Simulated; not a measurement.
**Run report: SiC, single-point calculation**

System: SiC (2 atoms in the cell).
Method: DFT, PBEsol, PAW with the program's default frozen-core files, scalar-relativistic, no spin polarisation.

Its volume is 0.72 times that of the source entry. It belongs to a series of runs on one base structure; here: volume scaled by 0.72, PAW files. Figures and captions count atoms from 1; the log counts them from 0 in places.

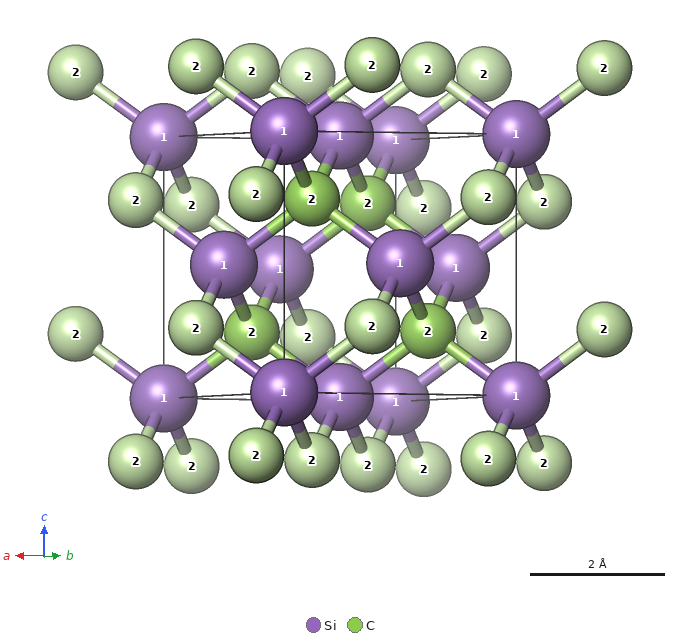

Fig. 1: The structure (ball-and-stick view of the cell 4 times as large as that of the calculation, set on its symmetry axes, seen at an oblique angle; neighbours outside the cell are drawn fainter; atoms are numbered from 1 in the order of the input). An atom can appear more than once, as a periodic image. Near neighbours in the periodic cell (some may lie outside the picture): Si has 4 C at 1.69 Å; C has 4 Si at 1.69 Å.

Key numbers

| quantity | value |
| --- | --- |
| outcome | converged |
| space group (tolerance 0.01 Å) | F-43m (216) |
| electrons treated | 8 |
| free energy | −866.8252 eV |
| Fermi energy | 14.673 eV |
| pressure | 134.94 GPa |
| largest force (length of the vector) | under 0.001 eV/Å |
| hardware | 1 thread of Arm Neoverse V2, 112 GiB of memory available, shared host |
| wall time | 2.2 s |
| peak memory | 0.28 GiB |

Notes

The cell is under a pressure of 135 GPa at this level, so it is not at its equilibrium volume.

Input file
```yaml
crystal:
  lattice:
    - [0.0, 1.9524600758, 1.9524600758]
    - [1.9524600758, 0.0, 1.9524600758]
    - [1.9524600758, 1.9524600758, 0.0]
  atoms:
    - { symbol: Si, position: [0.0, 0.0, 0.0] }
    - { symbol: C, position: [0.25, 0.25, 0.25] }
kpoints:
  mp_grid: { grid: [15, 15, 15] }
scf:
  occupations: { method: fermi_dirac, width: 0.1 }
hamiltonian:
  xc: pbesol
  pseudopotentials: { kind: paw }
output:
  forces: true
  stress: true
  eigenvalues: true
  populations: true
  write_density: true
  write_potential: true
  elf: true
  volumetric_format: npy
```

Launch command:
```bash
dft run input.yaml --threads 1 --pin off --max-ram 2048MiB --backend cpu --events-out ev --progress --plain --runs-dir out
```

Output
```
Engine: dft, aarch64-unknown-linux-gnu
Pseudopotentials: kind: paw
Pseudopotential: Si, paw, valence charge 4, recommended cutoff 420 eV (normal), Si.paw
Pseudopotential: C, paw, valence charge 4, recommended cutoff 420 eV (normal), C.paw
Functional definition: PBEsol
  exchange = pbesol_x
  correlation = pbesol_c
Crystal: 2 atoms, lattice volume = 14.886 Å³
Basis set: ecut = 420 eV, 283 PW (Γ), exchange–correlation on 40×40×40 points (8 copies of the dense FFT grid, shifted against one another)
Bands: 8, of which v1, the nominal top of the filled ones, is band 4 counted from 1 (3 counted from 0)
Symmetry: 24 space group operations
Space group: F-43m (ITA 216), of the structure as read, at distance tolerance 2.5e-5 Å
k-points: 120 of 3375 (time reversal used)
Non-local potential: Si, projectors of the file, l = 0: 2, l = 1: 2, l = 2: 2
Non-local potential: C, projectors of the file, l = 0: 2, l = 1: 2, l = 2: 1
PAW form: soft (Blöchl's): semilocal exchange-correlation on the pseudo side does not see the compensation charge
PAW frozen core: Si, regenerated for the run's functional, and the local potential with it (the file was generated under x = pbe(κ = 0.804, μ = 0.2195149727645171), c = pbe(β = 0.06672455060314922))
PAW frozen core: C, regenerated for the run's functional, and the local potential with it (the file was generated under x = pbe(κ = 0.804, μ = 0.2195149727645171), c = pbe(β = 0.06672455060314922))
PAW one-centre angular grid: Si, 110 points (default); XC on 64 Gauss nodes
PAW one-centre angular grid: C, 110 points (default); XC on 64 Gauss nodes
Initial density: superposition of atomic densities (neutral atoms: chi_scale 0, normalization atom), corrected by the library's trained network
Initial wavefunctions: pseudopotential atomic-orbital guess
Functional: x = pbesol(κ = 0.804, μ = 0.12345679012345678), c = pbesol(β = 0.046)
SCF iter   1: F=—  HF=-866.827040 eV  |F-HF|=—  |Δ(HF+E_count)|=         —  Δρ=7.80e-3  dr2=7.18e-3  ethr=1.77e-3  ⟨swp⟩=5.5  Hψ=7764  notcnv=0
preconditioner: auto → none  [insulator: Δε(μ)=0.891 eV  Ē_g=17.215 eV  σ=0.100 eV  W_gap=0.97  n_scr=0 (ndim 8)  ℏωp=27.2 eV  f_vac=0.000  D(μ)=0.00/eV (n_scr^D=0)  ε∞_Penn≈3.5]
SCF iter   2: F=—  HF=-866.825245 eV  |F-HF|=—  |Δ(HF+E_count)|=   1.80e-3  Δρ=2.44e-3  dr2=5.62e-4  ethr=8.97e-5  ⟨swp⟩=1.5  Hψ=2061  notcnv=0
SCF iter   3: F=—  HF=-866.825198 eV  |F-HF|=—  |Δ(HF+E_count)|=   4.63e-5  Δρ=1.00e-3  dr2=9.00e-5  ethr=7.03e-6  ⟨swp⟩=1.0  Hψ=960  notcnv=0
SCF iter   4: F=—  HF=-866.825210 eV  |F-HF|=—  |Δ(HF+E_count)|=   1.19e-5  Δρ=4.88e-5  dr2=1.34e-7  ethr=1.12e-6  ⟨swp⟩=1.0  Hψ=960  notcnv=0
iter 5 did not close the SCF: its close was put off for the readings that it lacked (scf_convergence_deferred on its scf_iter line)
SCF iter   5: F=-866.825210 eV  HF=-866.825210 eV  |F-HF|=1.91e-10  |Δ(HF+E_count)|=   9.87e-9  Δρ=6.73e-6  dr2=2.93e-9  ethr=1.68e-9  ⟨swp⟩=2.0  Hψ=1441  notcnv=0
SCF iter   6: F=-866.825210 eV  HF=-866.825210 eV  |F-HF|=6.82e-13  |Δ(HF+E_count)|=  5.15e-10  Δρ=7.15e-7  dr2=2.31e-11  ethr=3.66e-11  ⟨swp⟩=4.3  Hψ=4413  notcnv=0
SCF 1 converged in 6 iterations: F = -866.825210 eV  dr2 = 2.31e-11
  greatest PAW one-centre occupation: 0.702 electrons in one spin orbital (limit 2), on the C atom at site 1 (counted from 0), in its partial waves of l = 0
SCF converged after 6 iterations
Free energy (F): -866.825210 eV
Harris-Foulkes:  -866.825210 eV  (|F-HF|=6.82e-13)
Internal energy: -866.825093 eV  (E = F + TS)
E sigma→0 (E₀):  -866.825151 eV
Entropy (-TS):   -0.000118 eV (-0.059 meV/atom)
Fermi energy:    14.672545 eV
--- Per-component energies (eV) ---
  E_band       = 58.189565
  E_kinetic    = 155.973256
  E_local      = -84.264826  (includes V_loc(G=0)·N_el)
  E_nonlocal   = 58.141915
  E_hartree    = 28.615060
  E_xc         = -111.297226
  E_vxc        = -117.614671  (∫ρ·V_xc dr)
  E_paw        = -596.219295  (= ΣΔE_a)
  E_vpaw       = -11.276224  (= ΣTr[D̂ρ^β])
  E_aug_tail   = 0.000019  (compensation charges beyond the density's cutoff)
  E_ewald      = -317.826656
  E_core_change = 0.052661  (= ΣΔE_core)
  E_smearing   = -0.000118  (= −TS)
  E_closure    = 0.000000  (closes the sum)
  Σ components = -866.825210   (vs F -866.825210, Δ=0.00e0)
--- Forces (eV/Å), atoms counted from 1 ---
  atom   1  Si     0.00000000    -0.00000000     0.00000000
  atom   2  C     -0.00000000    -0.00000000     0.00000000
  max |Σ_I F_I| component: 3.33e-16 eV/Å
--- Stress (GPa, compression-positive) ---
      134.943085       0.000000      -0.000000
       -0.000000     134.943085       0.000000
       -0.000000       0.000000     134.943085
  P = ⅓ Tr σ = 134.9431 GPa (1349.431 kbar)
--- Band table (eV; the first three rows and the last of 120) ---
  k-point 0: bands = ["-4.1522", "14.0927", "14.0927", "14.0927", "24.0206", "24.0206", "24.0206", "24.2275"]
  k-point 1: bands = ["-4.0402", "13.5825", "14.0292", "14.0292", "23.8112", "24.1653", "24.1653", "24.6815"]
  k-point 2: bands = ["-3.7056", "12.2731", "13.8613", "13.8613", "23.5492", "24.4649", "24.4649", "25.4651"]
  k-point 119: bands = ["3.0549", "6.4845", "7.1635", "8.4992", "19.6284", "25.1753", "26.5098", "27.7501"]
--- Löwdin populations: 2 sites ---
  site symbol       q [e]
     0     Si      2.7314
     1      C      5.1759
  spilling = 0.011586 (of n_electrons = 8.000000)
```

File populations.tsv
```
# site	symbol	l	j	q
# orbitals = lowdin
# n_electrons = 8.000000
# spilling = 0.011586
0	Si	0_3S	-	0.739803
0	Si	1_3P	-	1.991576
1	C	0_2S	-	1.071017
1	C	1_2P	-	4.104920
```

File rho_z.tsv
```
# z_ang	rho[e/angstrom^3]
# format = dft-planar-average/11
# lattice	0.000000000	1.952460076	1.952460076
# lattice	1.952460076	0.000000000	1.952460076
# lattice	1.952460076	1.952460076	0.000000000
# sites	2
# site	14	0.000000000	0.000000000	0.000000000
# site	6	0.976230038	0.976230038	0.976230038
0.000000	5.641335e-1
0.138060	6.614334e-1
0.276120	7.461045e-1
0.414179	8.024227e-1
0.552239	8.210138e-1
0.690299	8.029780e-1
0.828359	7.573608e-1
0.966418	6.940979e-1
1.104478	6.207233e-1
1.242538	5.443989e-1
1.380598	4.729536e-1
1.518658	4.127628e-1
1.656717	3.669348e-1
1.794777	3.352784e-1
1.932837	3.158359e-1
2.070897	3.080100e-1
2.208956	3.148998e-1
2.347016	3.421536e-1
2.485076	3.942360e-1
2.623136	4.706603e-1
```

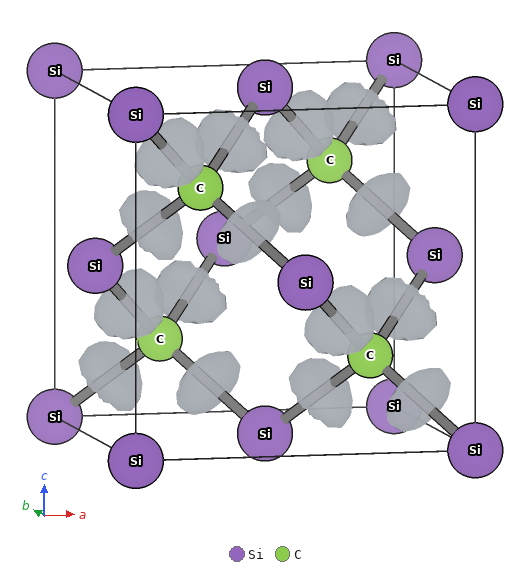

Fig. 2: Isosurface of the electron localisation function at 0.85 (grey), seen slightly off an axis. Core shells and regions of very low density are left out. Sticks mark near contacts. The outline is the cell set on symmetry axes. Along the contacts the grid gives the following. Si–C (1.69 Å): the ELF peaks at about 0.90 between the atoms, which marks a covalent bond. The fields are those of the smooth PAW valence density.

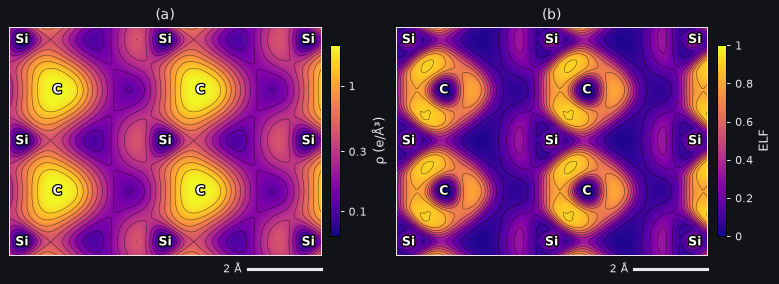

Fig. 3: (a) valence charge density (pseudo); (b) electron localisation function on the (110) plane of the conventional cell. Away from the nuclei the density in this plane falls to 0.1 e/Å³ at its lowest.
